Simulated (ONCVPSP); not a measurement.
**Pseudopotential generation for Te**

- system: tellurium (Te, Z = 52), core [Kr] 4d10, reference valence 5s2 5p4, valence charge 6.
- method: ONCV potential, PBEsol, scalar-relativistic, made with ONCVPSP 4.0.1

Input file:
```
# ATOM AND REFERENCE CONFIGURATION
# atsym  z   nc   nv     iexc    psfile
  Te 52.00    9    2  -116133      upf
#
#   n    l    f
    1    0    2.00
    2    0    2.00
    2    1    6.00
    3    0    2.00
    3    1    6.00
    3    2   10.00
    4    0    2.00
    4    1    6.00
    4    2   10.00
    5    0    2.00
    5    1    4.00
#
# PSEUDOPOTENTIAL AND OPTIMIZATION
# lmax
    2
#
#   l,   rc,      ep,       ncon, nbas, qcut
    0    1.55    0.00    4    7    4.40
    1    1.70    0.00    4    7    4.50
    2    1.55    0.02    5    8    6.60
#
# LOCAL POTENTIAL
# lloc, lpopt,  rc(5),   dvloc0
    4    5    1.05    0.00
#
# VANDERBILT-KLEINMAN-BYLANDER PROJECTORs
# l, nproj, debl
    0    3    1.70
    1    2    0.80
    2    2    3.90
#
# MODEL CORE CHARGE
# icmod, fcfact, rcfact
    0    0.00    0.00
#
# LOG DERIVATIVE ANALYSIS
# epsh1, epsh2, depsh
   -2.00    5.00    0.02
#
# OUTPUT GRID
# rlmax, drl
    6.00    0.01
#
# TEST CONFIGURATIONS
# ncnf
    4
# nvcnf
#   n    l    f
    2
    5    0    2.00
    5    1    3.00
#
    2
    5    0    2.00
    5    1    2.00
#
    2
    5    0    2.00
    5    1    1.00
#
    2
    5    0    0.00
    5    1    6.00
#
```

Command:
```bash
oncvpsp.x < Te.dat > Te.out
```

Log (extracts):
```
ONCVPSP  (Optimized Norm-Conservinng Vanderbilt PSeudopotential)
scalar-relativistic version 4.0.1

#   n    l    f        energy (Ha)
    1    0    2.00    -1.1617664E+03
    2    0    2.00    -1.7816620E+02
    2    1    6.00    -1.5996305E+02
    3    0    2.00    -3.5446442E+01
    3    1    6.00    -2.9530318E+01
    3    2   10.00    -2.0579464E+01
    4    0    2.00    -6.0322606E+00
    4    1    6.00    -4.1979854E+00
    4    2   10.00    -1.5283290E+00
    5    0    2.00    -5.5683055E-01
    5    1    4.00    -2.1931859E-01

Reference configufation results
  iterations    25
  all-electron total energy (Ha)   -6.79158533D+03

Begin loop to  construct optimized pseudo wave functions
and semi-local pseudopoentials for all angular momenta

   Wellstate for l =  0  n =  6
     eigenvalue =   1.1432
     asymptotic potential =   1.6432
     half-point radius =  3.0066

   Wellstate for l =  0  n =  7
     eigenvalue =   2.8432
     asymptotic potential =   3.3432
     half-point radius =  3.3137

Calculating optimized projector #   1

 for l=   0

    Fraction of norm inside rc  0.225003
    Optimizing pswf for qcut=   4.39 a_B^-1,  ecut=   9.63 Ha
    Residual kinetic energy error=  4.02D-03 Ha

    Energy error per electron        Cutoff
         Ha          eV             Ha
         0.01000     0.27211        5.45
         0.00100     0.02721       41.71
         0.00010     0.00272       53.08
         0.00001     0.00027       79.14

Calculating optimized projector #   2

 for l=   0

    Fraction of norm inside rc  0.145374
    Optimizing pswf for qcut=   4.39 a_B^-1,  ecut=   9.63 Ha
    Residual kinetic energy error=  6.41D-04 Ha

    Energy error per electron        Cutoff
         Ha          eV             Ha
         0.01000     0.27211        7.28
         0.00100     0.02721        9.27
         0.00010     0.00272       43.80
         0.00001     0.00027       75.23

Calculating optimized projector #   3

 for l=   0

    Fraction of norm inside rc  0.093474
    Optimizing pswf for qcut=   4.39 a_B^-1,  ecut=   9.63 Ha
    Residual kinetic energy error=  4.94D-03 Ha

    Energy error per electron        Cutoff
         Ha          eV             Ha
         0.01000     0.27211        8.93
         0.00100     0.02721       12.00
         0.00010     0.00272       46.53
         0.00001     0.00027       94.81

   Wellstate for l =  1  n =  6
     eigenvalue =   0.5807
     asymptotic potential =   1.0807
     half-point radius =  4.8455

Calculating optimized projector #   1

 for l=   1

    Fraction of norm inside rc  0.146678
    Optimizing pswf for qcut=   4.50 a_B^-1,  ecut=  10.15 Ha
    Residual kinetic energy error=  2.36D-03 Ha

    Energy error per electron        Cutoff
         Ha          eV             Ha
         0.01000     0.27211        2.47
         0.00100     0.02721       32.64
         0.00010     0.00272       50.72
         0.00001     0.00027       71.28

Calculating optimized projector #   2

 for l=   1

    Fraction of norm inside rc  0.106782
    Optimizing pswf for qcut=   4.50 a_B^-1,  ecut=  10.15 Ha
    Residual kinetic energy error=  2.62D-03 Ha

    Energy error per electron        Cutoff
         Ha          eV             Ha
         0.01000     0.27211        6.78
         0.00100     0.02721       17.49
         0.00010     0.00272       67.01
         0.00001     0.00027       81.29

   Wellstate for l =  2  n =  5
     eigenvalue =   0.0200
     asymptotic potential =   0.5200
     half-point radius = 81.9988

   Wellstate for l =  2  n =  7
     eigenvalue =   3.9200
     asymptotic potential =   4.4200
     half-point radius =  3.4117

Calculating optimized projector #   1

 for l=   2

    Fraction of norm inside rc  0.000165
    Optimizing pswf for qcut=   6.60 a_B^-1,  ecut=  21.76 Ha

optimize: ERROR ps0norm > uunorm, code will stop
```

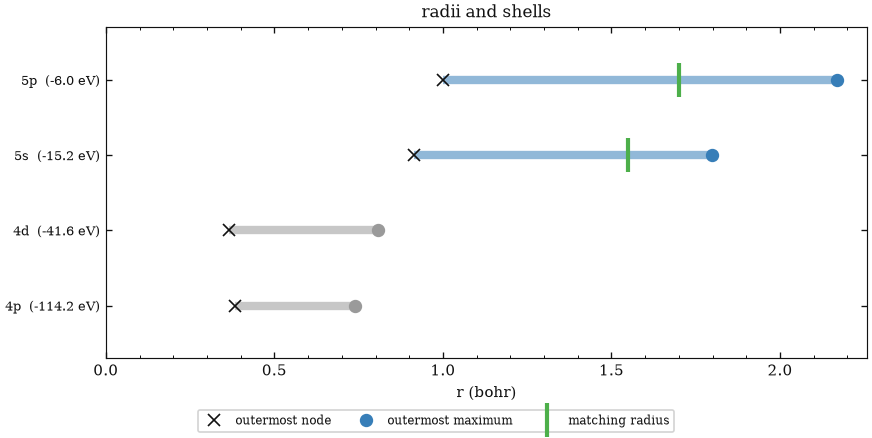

Fig. 1: Outer shells of the all-electron reference atom: each bar runs from the outermost node (or the nucleus) to the outermost maximum of u(r); the tick is the radius chosen for the pseudo-wave. Shells without a tick have no pseudo-wave of their own. Levels, nodes and maxima are from ld1.x, scalar-relativistic.

- Radii against the shells: 5s: 1.55 bohr, between node and maximum; 5p: 1.70 bohr, between node and maximum.

Outcome:

```tsv
quantity	value
outcome	ended with an error
hardware	1 CPU thread, shared host
wall time	1.6 s
```

What went wrong:

The generator stopped with the message “optimize: ERROR ps0norm > uunorm, code will stop”. In words: the continuity conditions at rc already need more norm inside rc than the all-electron wave has, so norm conservation cannot be met. It was at work on the d channel when it stopped.
